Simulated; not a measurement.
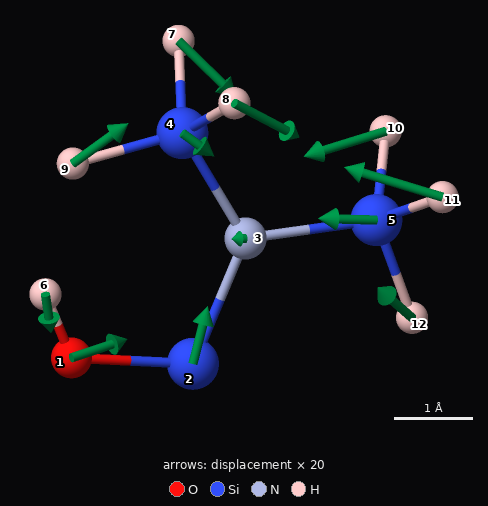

This is a relaxation of Si3NH7O. The starting structure is drawn; green arrows show the displacements, 20 times their true length. The two geometries are superimposed by the best rigid fit.

Style: ball-and-stick. Shown at a tilt.

The start comes from PBE-D4/def2-SVP.

Method: RKS PBE0-D4/def2-TZVP. (force threshold 0.005 eV/Å; at most 150 steps)

Atoms of which element are displaced furthest, and by how much?

Hydrogen: up to 0.067 Å, against 0.044 Å for oxygen.

What happened in the run?

The largest move after the best rigid fit is that of H11, 0.067 Å. Largest moves by element: H 0.067 Å, O 0.044 Å, Si 0.040 Å, N 0.010 Å. Some distances before and after: Si2–N3 1.800 → 1.759 Å, O1–Si2 1.679 → 1.645 Å, N3–Si4 1.773 → 1.742 Å, N3–Si5 1.782 → 1.752 Å. The energy falls by 8.54 kJ/mol in 6 accepted moves (7 points after the start). Largest force component: 0.86 eV/Å at the start, 0.0025 eV/Å at the end. The line search rejected the trial step at point 4 of the run, counted from 0.

Timing: a run of the PBE0-D4/def2-TZVP relaxation behind this (12 atoms in its input) took 19 s of wall time on 4 threads of Intel Xeon 6975P-C. The command was `dft run in.yaml --threads 4 --pin off --events-out ev --progress --plain --max-ram 10444MiB`. The host was shared, and the program was a development build.
